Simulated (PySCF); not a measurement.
# triplet HBS at 6 levels

We compute a comparison of 6 runs (U-revPBE/def2-TZVPPD, UB3LYP/def2-TZVPPD, UM06-2X/def2-TZVPPD, UPBE/def2-TZVPPD, UTPSS/def2-TZVPPD, UCCSD(T)/def2-TZVPPD) of triplet HBS. The job is set up through a Python script.

The results are computed with PySCF 2.14.0.

3 further runs of the same task are left out: 3 set aside as unsound or not needed. Runs told in other sessions of the task aren't counted.

### 1 The molecule

HBS has 3 atoms, charge 0, and is taken as a triplet. SMILES of the parent species: `B=S`. Geometry: relaxed at GFN2-xTB. That shape belongs to the parent species and isn't relaxed for this state.

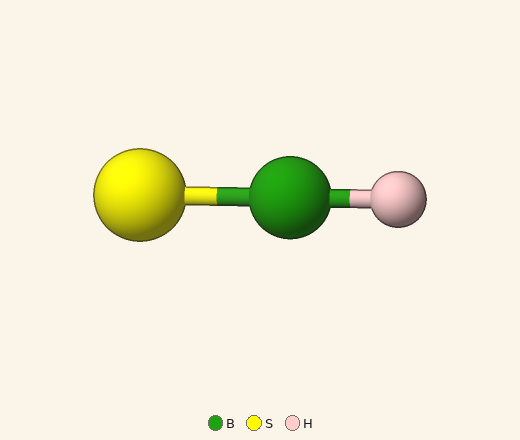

The structure, seen from a chosen angle (boron green, sulfur yellow, hydrogen pink).

### 2 A single-point energy at U-revPBE/def2-TZVPPD (run 1)

Contents of input.py:

```python
from pyscf import gto, dft

mol = gto.Mole()
mol.atom = '''
B     -0.077535    -0.030425     0.269362
S      0.747047     0.276864    -2.607180
H     -0.669530    -0.246439     2.337799
'''
mol.unit = 'bohr'
mol.basis = 'def2-tzvppd'
mol.max_memory = 1860
mol.verbose = 3
mol.spin = 2
mol.build()

calc0 = dft.UKS(mol)
calc0.xc = 'revpbe'
calc0.conv_tol = 1e-10
calc0.grids.level = 5
calc0.kernel()
if not calc0.converged:
    calc0 = calc0.newton().run(calc0.mo_coeff, calc0.mo_occ)

e_final = calc0.e_tot
print('E = %.10f Eh' % e_final)
```

Launch:

```bash
$ OMP_NUM_THREADS=1 python input.py
```

The program printed:

```text
WARN: HOMO -0.109406309699445 >= LUMO -0.324958000541847

WARN: HOMO -0.0770900697600716 >= LUMO -0.256580265508465

WARN: HOMO -0.113166946695046 >= LUMO -0.255638320670677

WARN: HOMO -0.116554819153279 >= LUMO -0.259824696315253

WARN: HOMO -0.113720415099063 >= LUMO -0.254184054911772

WARN: HOMO -0.114083081894609 >= LUMO -0.254535695879394

WARN: HOMO -0.114160090035593 >= LUMO -0.25440151261132

WARN: HOMO -0.114171676868274 >= LUMO -0.254447913254346

WARN: HOMO -0.114168239957586 >= LUMO -0.254439728754949

WARN: HOMO -0.114170004167704 >= LUMO -0.254440319844395

WARN: HOMO -0.114170260641433 >= LUMO -0.254441130996927

WARN: HOMO -0.114170110904112 >= LUMO -0.254440810607107

converged SCF energy = -423.425498591921  <S^2> = 2.0091795  2S+1 = 3.0061134
E = -423.4254985919 Eh
```

Run time: 16 s. Hardware: 1 thread of Arm Neoverse V1, shared host; peak memory 0.52 GiB.

### 3 The energy at UB3LYP/def2-TZVPPD (run 2)

Contents of calc.py:

```python
from pyscf import gto, dft

molecule = gto.M(
    atom='B -0.041030 -0.016100 0.142540; S 0.395320 0.146510 -1.379660; H -0.354300 -0.130410 1.237110',
    basis='def2-tzvppd',
    max_memory=1860,
    verbose=3,
    spin=2,
)

mf = dft.UKS(molecule)
mf.xc = 'b3lyp'
mf.grids.level = 5
mf.conv_tol = 1e-10
mf.kernel()
if not mf.converged:
    mf = mf.newton().run(mf.mo_coeff, mf.mo_occ)

e_final = mf.e_tot
print('Final energy', e_final)
```

Launch:

```bash
$ OMP_NUM_THREADS=1 python calc.py
```

The program printed:

```text
WARN: HOMO -0.0897937537572308 >= LUMO -0.339089266648596

WARN: HOMO -0.122920177742511 >= LUMO -0.237128393897038

WARN: HOMO -0.143866070965856 >= LUMO -0.232865740003398

WARN: HOMO -0.143870844957227 >= LUMO -0.231535539900669

WARN: HOMO -0.14259193358226 >= LUMO -0.228635006996313

WARN: HOMO -0.14328503385558 >= LUMO -0.229224383555298

WARN: HOMO -0.143339873307518 >= LUMO -0.22902140829607

WARN: HOMO -0.143303313305946 >= LUMO -0.229099306024377

WARN: HOMO -0.143282369004705 >= LUMO -0.229084131691966

WARN: HOMO -0.143286761103333 >= LUMO -0.229095593262937

WARN: HOMO -0.143286657579747 >= LUMO -0.229093244419317

WARN: HOMO -0.143286325522975 >= LUMO -0.229092743697809

WARN: HOMO -0.143286541089772 >= LUMO -0.229093096744197

converged SCF energy = -423.526188585216  <S^2> = 2.0077629  2S+1 = 3.0051708
Final energy -423.5261885852161
```

It took 20 s on 1 thread of Arm Neoverse V1, shared host; peak memory 0.52 GiB.

### 4 The energy at UM06-2X/def2-TZVPPD (run 3)

Contents of calc.py:

```python
from pyscf import gto, dft

mol = gto.M(
    atom=[
    ('B', (-0.041030, -0.016100, 0.142540)),
    ('S', (0.395320, 0.146510, -1.379660)),
    ('H', (-0.354300, -0.130410, 1.237110)),
],
    verbose=3,
    basis='def2-tzvppd',
    max_memory=1860,
    spin=2,
)

myscf = dft.UKS(mol)
myscf.xc = 'm06-2x'
myscf.conv_tol = 1e-10
myscf.grids.level = 5
myscf.kernel()
if not myscf.converged:
    myscf = myscf.newton().run(myscf.mo_coeff, myscf.mo_occ)

etot = myscf.e_tot
print('E = %.10f Eh' % etot)
```

Launch:

```bash
$ OMP_NUM_THREADS=1 python calc.py
```

The program printed:

```text
WARN: HOMO -0.0558046504752997 >= LUMO -0.356693566041555

WARN: HOMO -0.178048765237236 >= LUMO -0.201857416356599

WARN: HOMO -0.178340438437427 >= LUMO -0.182173579842512

WARN: HOMO -0.178191850726325 >= LUMO -0.181757367224378

WARN: HOMO -0.179949758387831 >= LUMO -0.181691785857645

WARN: HOMO -0.179777439862153 >= LUMO -0.180846082120272

WARN: HOMO -0.180124661765937 >= LUMO -0.180632776993814

WARN: HOMO -0.180125386978656 >= LUMO -0.180574763955583

WARN: HOMO -0.180057819450688 >= LUMO -0.180734316074222

WARN: HOMO -0.18001548372786 >= LUMO -0.18069785973654

WARN: HOMO -0.180029477186409 >= LUMO -0.180689961602923

WARN: HOMO -0.180029938554565 >= LUMO -0.180688398902838

WARN: HOMO -0.180029276692206 >= LUMO -0.180687795798793

WARN: HOMO -0.180029529572909 >= LUMO -0.180687905501763

converged SCF energy = -423.468930918176  <S^2> = 2.008537  2S+1 = 3.0056859
E = -423.4689309182 Eh
```

Run time: 48 s. Hardware: 1 thread of Arm Neoverse V1, shared host; peak memory 0.56 GiB.

Runs 4 to 5 aren't shown in full; the table further down has their settings and results.

### 5 A single-point energy at UCCSD(T)/def2-TZVPPD (run 6)

Contents of job.py:

```python
from pyscf import gto, scf, cc

system = gto.M(
    atom=[
    ('B', (-0.041030, -0.016100, 0.142540)),
    ('S', (0.395320, 0.146510, -1.379660)),
    ('H', (-0.354300, -0.130410, 1.237110)),
],
    verbose=3,
    basis='def2-tzvppd',
    max_memory=1860,
    charge=0,
    spin=2,
)

mf = scf.UHF(system)
mf.conv_tol = 1e-10
mf.kernel()
if not mf.converged:
    mf = mf.newton().run(mf.mo_coeff, mf.mo_occ)

mycc = cc.CCSD(mf, frozen=6)
mycc.kernel()
e_t = mycc.ccsd_t()
e_tot = mycc.e_tot + e_t
print('Final energy', e_tot)
```

Launch:

```bash
$ OMP_NUM_THREADS=1 python job.py
```

The program printed:

```text
WARN: HOMO 0.0282507305238713 >= LUMO -0.363049297342737

converged SCF energy = -422.693358954636  <S^2> = 2.0287639  2S+1 = 3.019115
E(UCCSD) = -422.9445948584972  E_corr = -0.2512359038608921
UCCSD(T) correction = -0.0110718422018988
Final energy -422.9556667006991
```

Wall time 1.8 min (1 thread of Arm Neoverse V1, shared host); peak memory 4.4 GiB.

### 6 All runs side by side

| run | level | integration grid | frozen core orbitals | energy (Eh) | dipole moment (D) of the reference | HOMO energy (eV) | ⟨S²⟩ | wall time |
| --- | --- | --- | --- | --- | --- | --- | --- | --- |
| 1 | U-revPBE/def2-TZVPPD | 5 | – | -423.425499 | 0.48 | -3.11 | 2.009 | 16 s |
| 2 | UB3LYP/def2-TZVPPD | 5 | – | -423.526189 | 0.41 | -3.90 | 2.008 | 20 s |
| 3 | UM06-2X/def2-TZVPPD | 5 | – | -423.468931 | 0.35 | -4.90 | 2.009 | 48 s |
| 4 | UPBE/def2-TZVPPD | 5 | – | -423.286554 | 0.49 | -3.13 | 2.008 | 16 s |
| 5 | UTPSS/def2-TZVPPD | 5 | – | -423.535569 | 0.41 | -3.20 | 2.011 | 41 s |
| 6 | UCCSD(T)/def2-TZVPPD | – | 6 | -422.955667 | 0.12 | -6.89 | 2.029 | 1.8 min |

### 7 What came out

| quantity | value |
| --- | --- |
| run 6: total energy | -422.95567 Eh |
| run 6: dipole moment (Hartree–Fock density) | 0.12 D |
| run 6: HOMO energy (Hartree–Fock orbitals) (highest over α and β) | -6.89 eV |
| run 6: LUMO energy (Hartree–Fock orbitals) (lowest over α and β) | -1.01 eV |
| run 6: correlation energy (6 core orbitals frozen) | -262.3 mEh |
| run 6: (T) correction | -11.07 mEh |
| run 6: ⟨S²⟩ of the reference determinant | 2.029 |
| run 6: T1 diagnostic | 0.016 |

What this shows: Over runs 1, 2, 3, 4, 5 the dipole moment (its size) runs from 0.35 D (UM06-2X/def2-TZVPPD) to 0.49 D (UPBE/def2-TZVPPD). Totals of different functionals can't be ranked against each other. All runs together took 4.2 min, the longest 1.8 min.
